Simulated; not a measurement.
Ga3Bi2N: single-point calculation

- system: Ga3Bi2N (6 atoms in the cell)
- method: DFT, r2SCAN, plane waves, PAW, no spin polarisation

The structure was built on a prototype by a generator; it need not be a known phase. The geometry comes from this level: r2SCAN. It belongs to a series of runs on one base structure; here: volume +6%. Figures and captions count atoms from 1; the log counts them from 0 in places.

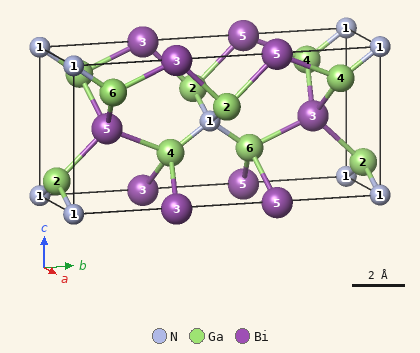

The input geometry (ball-and-stick view of the cell 2 times as large as that of the calculation, set on its symmetry axes, seen slightly off an axis; atoms are numbered from 1 in the order of the input). An atom can appear more than once, as a periodic image. Near neighbours in the periodic cell (some may lie outside the picture): N has 4 Ga at 1.98 to 2.24 Å; Ga has 2 Bi at 2.82 Å and 2 N at 2.24 Å; Bi has 4 Ga at 2.77 to 2.82 Å; Ga has 3 Bi at 2.77 to 2.81 Å and 1 N at 1.98 Å.

## Key numbers

```json
{"quantity": "outcome", "value": "converged"}
{"quantity": "space group (tolerance 0.01 Å)", "value": "Imm2 (44)"}
{"quantity": "electrons treated", "value": "74"}
{"quantity": "free energy", "value": "−36577.1978 eV"}
{"quantity": "Fermi energy", "value": "8.291 eV"}
{"quantity": "band gap", "value": "none (metallic)"}
{"quantity": "pressure", "value": "−3.27 GPa"}
{"quantity": "largest force (length of the vector)", "value": "0.348 eV/Å"}
{"quantity": "hardware", "value": "2 threads of Arm Neoverse V1, 24 GiB of memory available, shared host"}
{"quantity": "wall time", "value": "29 s (CPU time 58 s)"}
{"quantity": "peak memory", "value": "0.77 GiB"}
```

Spin–orbit coupling is left out, which matters for Bi.

## The input
```yaml
crystal:
  lattice:
    - [-2.040992064, 6.2478071734, 2.9174313635]
    - [2.040992064, -6.2478071734, 2.9174313635]
    - [2.040992064, 6.2478071734, -2.9174313635]
  atoms:
    - { symbol: "N", position: [-0.0001211066, -0.0001211066, 0.0] }
    - { symbol: Ga, position: [0.1591911608, 0.6591911608, 0.5] }
    - { symbol: Bi, position: [0.3279628624, -0.0080683301, 0.3360311926] }
    - { symbol: Ga, position: [0.6746610161, 0.803533303, 0.8711277131] }
    - { symbol: Bi, position: [0.6559004773, -0.0080683301, 0.6639688074] }
    - { symbol: Ga, position: [0.9324055899, 0.803533303, 0.1288722869] }
kpoints:
  mp_grid: { grid: [6, 6, 6] }
hamiltonian:
  xc: r2scan
scf:
  occupations: { method: fermi_dirac, width: 0.02 }
  n_extra_bands: 5
output:
  forces: true
  stress: true
  eigenvalues: true
```

Command:
```bash
dft run input.yaml --threads 2 --pin off --max-ram 3686MiB --backend cpu --events-out ev --progress --plain --runs-dir out
```

## Log
```
basis.fft_grid_basis auto: the FFT boxes are laid along the combinations [[1, 1, 0], [0, 1, 1], [0, 0, 1]] of the cell's own vectors, 5.835, 4.082 and 7.191 Å long. The dense box has 45×30×54 points. Along the cell's own vectors, as sized, it would have 54×54×54, 2.16 times as many. Of the 4 symmetry operations that the crystal satisfies within crystal.symmetry.tolerance (time reversal apart; of a slab, those that keep its plane) the dense box along the cell's own vectors carries 4, and the one as laid loses 3 of those. basis.fft_grid_basis: typed keeps the cell's own vectors: state it where this run's energies or levels are differenced outside the engine with another run's, or held beside a run that keeps those vectors.
scf.n_extra_bands = 5 over 37 filled bands (N_el = 74.0): the run solves 42 bands
Engine: dft, aarch64-unknown-linux-gnu
Pseudopotentials: kind: paw
Pseudopotential: N, paw, valence charge 5, recommended cutoff 500 eV (meta_gga), N.paw
Pseudopotential: Ga, paw, valence charge 13, recommended cutoff 500 eV (meta_gga), Ga.paw
Pseudopotential: Bi, paw, valence charge 15, recommended cutoff 500 eV (meta_gga), Bi.paw
Functional definition: r2SCAN
  parameter k0 = 0.174
  parameter k1 = 0.065
  parameter a1 = 4.9479
  exchange = r2scan_x(k0 = k0, k1 = k1, a1 = a1)
  correlation = r2scan_c
Crystal: 6 atoms, lattice volume = 148.809 Å³
Basis set: ecut = 500 eV, 3755 PW (Γ), FFT grids on a1+a2, a2+a3, a3, exchange–correlation on 180×120×216 points (64 copies of the dense FFT grid, shifted against one another)
Bands: 42, of which v1, the nominal top of the filled ones, is band 37 counted from 1 (36 counted from 0)
Symmetry: 4 space group operations
Space group: Imm2 (ITA 44), of the structure as read, at distance tolerance 5.3e-5 Å
k-points: 46 of 216 (time reversal used)
Non-local potential: N, projectors of the file, l = 0: 2, l = 1: 2, l = 2: 1
Non-local potential: Ga, projectors of the file, l = 0: 2, l = 1: 2, l = 2: 3, l = 3: 1
Non-local potential: Bi, projectors of the file, l = 0: 2, l = 1: 2, l = 2: 2, l = 3: 2
PAW form: soft (Blöchl's): semilocal exchange-correlation on the pseudo side does not see the compensation charge
PAW frozen core: N, regenerated for the run's functional (the file was generated under x = pbe(κ = 0.804, μ = 0.2195149727645171), c = pbe(β = 0.06672455060314922))
PAW frozen core: Ga, regenerated for the run's functional (the file was generated under x = pbe(κ = 0.804, μ = 0.2195149727645171), c = pbe(β = 0.06672455060314922))
PAW frozen core: Bi, regenerated for the run's functional (the file was generated under x = pbe(κ = 0.804, μ = 0.2195149727645171), c = pbe(β = 0.06672455060314922))
PAW one-centre angular grid: N, 302 points (default); XC on 160 Gauss nodes
PAW one-centre angular grid: Ga, 590 points (default); XC on 160 Gauss nodes
PAW one-centre angular grid: Bi, 590 points (default); XC on 160 Gauss nodes
Initial density: superposition of atomic densities (neutral atoms: chi_scale 0, normalization atom), corrected by the library's trained network
Initial wavefunctions: pseudopotential atomic-orbital guess
Functional: x = r2scan, c = r2scan; τ floored in thin density (d = 2e-4 eV/Å³)
SCF iter   1: F=—  HF=-36577.165579 eV  |F-HF|=—  |Δ(HF+E_count)|=         —  Δρ=7.51e-3  dr2=3.66e-2  dr2_τ=4.28e-2  ethr=1.77e-3  ⟨swp⟩=7.1  Hψ=7278  notcnv=0
preconditioner: auto → LDOS  [metal: Δε(μ)=0.018 eV  Ē_g=17.003 eV  σ=0.020 eV  W_gap=0.21  n_scr=38 (ndim 8)  ℏωp=26.2 eV  f_vac=0.025  D(μ)=2.09/eV (n_scr^D=6)  β→1.0]
SCF iter   2: F=—  HF=-36577.235104 eV  |F-HF|=—  |Δ(HF+E_count)|=   6.95e-2  Δρ=5.65e-3  dr2=3.47e-2  dr2_τ=3.89e-4  ethr=4.94e-5  ⟨swp⟩=3.7  Hψ=4436  notcnv=0  defer=28
SCF iter   3: F=—  HF=-36577.198474 eV  |F-HF|=—  |Δ(HF+E_count)|=   3.66e-2  Δρ=1.16e-3  dr2=1.10e-3  dr2_τ=4.56e-5  ethr=4.69e-5  ⟨swp⟩=3.0  Hψ=3508  notcnv=0  defer=28
SCF iter   4: F=—  HF=-36577.197830 eV  |F-HF|=—  |Δ(HF+E_count)|=   6.44e-4  Δρ=3.02e-4  dr2=2.44e-4  dr2_τ=3.09e-6  ethr=1.48e-6  ⟨swp⟩=2.0  Hψ=3808  notcnv=0  defer=28
SCF iter   5: F=—  HF=-36577.197754 eV  |F-HF|=—  |Δ(HF+E_count)|=   7.62e-5  Δρ=5.57e-5  dr2=8.31e-6  dr2_τ=2.04e-7  ethr=3.30e-7  ⟨swp⟩=2.0  Hψ=3609  notcnv=0  defer=28
SCF iter   6: F=—  HF=-36577.197765 eV  |F-HF|=—  |Δ(HF+E_count)|=   1.16e-5  Δρ=3.44e-5  dr2=2.55e-6  dr2_τ=6.01e-8  ethr=1.12e-8  ⟨swp⟩=2.0  Hψ=3611  notcnv=0  defer=28
SCF iter   7: F=—  HF=-36577.197765 eV  |F-HF|=—  |Δ(HF+E_count)|=   7.03e-7  Δρ=6.60e-6  dr2=1.19e-7  dr2_τ=2.10e-9  ethr=3.44e-9  ⟨swp⟩=2.0  Hψ=3609  notcnv=0  defer=28
SCF iter   8: F=-36577.197765 eV  HF=-36577.197765 eV  |F-HF|=1.98e-8  |Δ(HF+E_count)|=   1.13e-8  Δρ=3.64e-6  dr2=1.92e-8  dr2_τ=6.16e-10  ethr=1.35e-10  ⟨swp⟩=8.9  Hψ=8115  notcnv=0
SCF 1 converged in 8 iterations: F = -36577.197765 eV  dr2 = 1.92e-8
  greatest PAW one-centre occupation: 0.995 electrons in one spin orbital (limit 2), on the Ga atom at site 1 (counted from 0), in its partial waves of l = 2
```

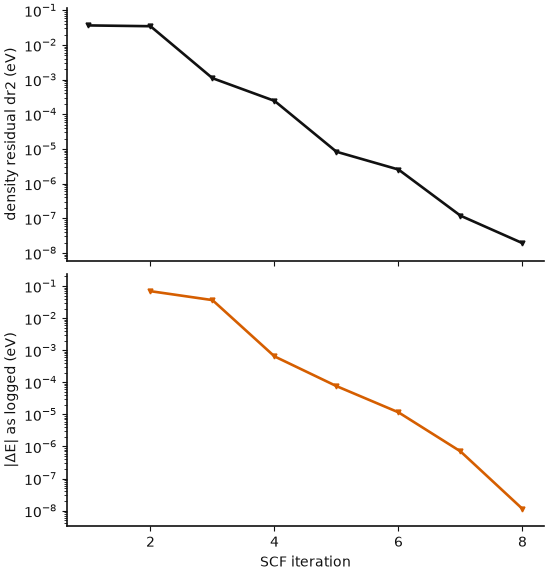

Convergence of the self-consistent field: density residual dr2 and size of the energy change against the SCF iteration. The residual falls at every step.

```
SCF converged after 8 iterations
Free energy (F): -36577.197765 eV
Harris-Foulkes:  -36577.197765 eV  (|F-HF|=1.98e-8)
Internal energy: -36577.195373 eV  (E = F + TS)
E sigma→0 (E₀):  -36577.196569 eV
Entropy (-TS):   -0.002392 eV (-0.399 meV/atom)
Fermi energy:    8.290586 eV
--- Per-component energies (eV) ---
  E_band       = -468.644897
  E_kinetic    = 1071.313540
  E_local      = -9691.841436  (includes V_loc(G=0)·N_el)
  E_nonlocal   = 2446.277975
  E_hartree    = 4062.456070
  E_xc         = -522.463108
  E_vxc        = -568.090495  (∫ρ·V_xc dr)
  E_paw        = -27518.734370  (= ΣΔE_a)
  E_vpaw       = -1887.068408  (= ΣTr[D̂ρ^β])
  E_aug_tail   = -0.000649  (compensation charges beyond the density's cutoff)
  E_vtau       = 35.851688  (kinetic-family band-sum trace: ∫τ·v_τ [+ j·A + Jᵃ·Aᵃ] dr)
  E_ewald      = -6423.965715
  E_core_change = -0.237680  (= ΣΔE_core)
  E_smearing   = -0.002392  (= −TS)
  E_closure    = 0.000000  (closes the sum)
  Σ components = -36577.197765   (vs F -36577.197765, Δ=0.00e0)
--- Forces (eV/Å), atoms counted from 1 ---
  atom   1  N      0.00000000     0.00000000    -0.34831325
  atom   2  Ga     0.00000000     0.00000000     0.01217431
  atom   3  Bi     0.00000000    -0.00955939     0.02349440
  atom   4  Ga     0.00000000     0.20587948     0.14459157
  atom   5  Bi     0.00000000     0.00955939     0.02349440
  atom   6  Ga     0.00000000    -0.20587948     0.14459157
  max |Σ_I F_I| component: 3.30e-5 eV/Å
--- Stress (GPa, compression-positive) ---
       -3.442349       0.000000       0.000000
        0.000000      -3.507839       0.000000
        0.000000       0.000000      -2.850243
  P = ⅓ Tr σ = -3.2668 GPa (-32.668 kbar)
--- Band table (eV; the first three rows and the last of 46) ---
  k-point 0: bands = ["-15.0887", "-15.0840", "-15.0817", "-15.0707", "-15.0690", "-15.0541", "-15.0438", "-15.0432", "-15.0357", "-15.0316", "-8.6327", "-7.5562", "-7.5165", "-7.5127", "-7.4560", "-7.4491", "-7.3981", "-7.3868", "-7.3715", "-7.3547", "-7.3541", "-7.3048", "-7.2959", "-7.2835", "-7.2809", "-6.3716", "-4.0193", "-2.6581", "1.2698", "1.8379", "4.0036", "4.0174", "4.2805", "6.0747", "7.2101", "7.2451", "7.4785", "8.9691", "9.9936", "11.2928", "12.4699", "12.5584"]
  k-point 1: bands = ["-15.0919", "-15.0791", "-15.0774", "-15.0718", "-15.0634", "-15.0535", "-15.0452", "-15.0425", "-15.0359", "-15.0326", "-8.6115", "-7.5581", "-7.5186", "-7.5059", "-7.4565", "-7.4483", "-7.3966", "-7.3792", "-7.3771", "-7.3570", "-7.3491", "-7.3084", "-7.3051", "-7.2870", "-7.2763", "-6.3142", "-3.8660", "-2.5723", "1.3142", "1.7527", "3.5287", "4.2168", "4.4529", "5.7624", "6.4347", "6.9180", "7.2852", "8.3157", "10.5998", "11.7354", "12.2742", "12.6172"]
  k-point 2: bands = ["-15.0962", "-15.0891", "-15.0673", "-15.0603", "-15.0548", "-15.0516", "-15.0468", "-15.0443", "-15.0334", "-15.0312", "-8.5714", "-7.5628", "-7.5196", "-7.4870", "-7.4662", "-7.4376", "-7.3944", "-7.3897", "-7.3709", "-7.3582", "-7.3405", "-7.3247", "-7.3111", "-7.2931", "-7.2692", "-6.1925", "-3.4449", "-2.4842", "1.3157", "1.5344", "2.9565", "4.3995", "4.6221", "4.9753", "5.8281", "6.2081", "6.9279", "9.3809", "9.9764", "10.3683", "11.3708", "11.7442"]
  k-point 45: bands = ["-15.0914", "-15.0882", "-15.0746", "-15.0744", "-15.0713", "-15.0517", "-15.0483", "-15.0398", "-15.0352", "-15.0275", "-8.6264", "-7.5575", "-7.5165", "-7.5132", "-7.4492", "-7.4481", "-7.4278", "-7.3710", "-7.3631", "-7.3627", "-7.3446", "-7.3200", "-7.3006", "-7.2774", "-7.2642", "-6.3149", "-4.0398", "-3.0144", "1.4460", "2.6188", "3.2621", "4.2054", "5.5224", "5.6455", "6.2868", "7.6527", "8.2436", "9.0826", "9.3302", "10.2869", "10.9136", "11.2224"]
```

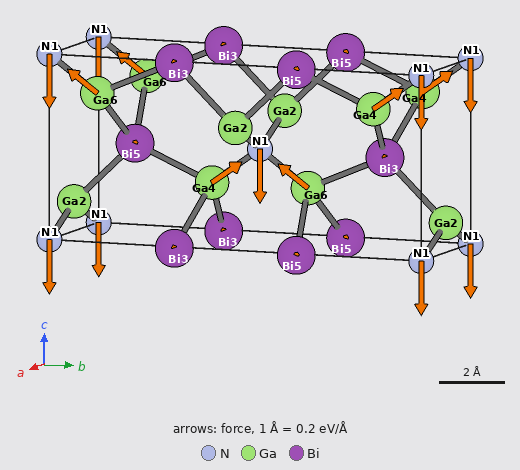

Forces on the atoms as orange arrows (ball-and-stick view of the cell 2 times as large as that of the calculation, set on its symmetry axes, seen slightly off an axis; atoms are numbered from 1 in the order of the input); the smallest are left out. The largest act on N1 (0.35 eV/Å); Ga4, Ga6 (0.25 eV/Å). The geometry is not a stationary point of this energy.
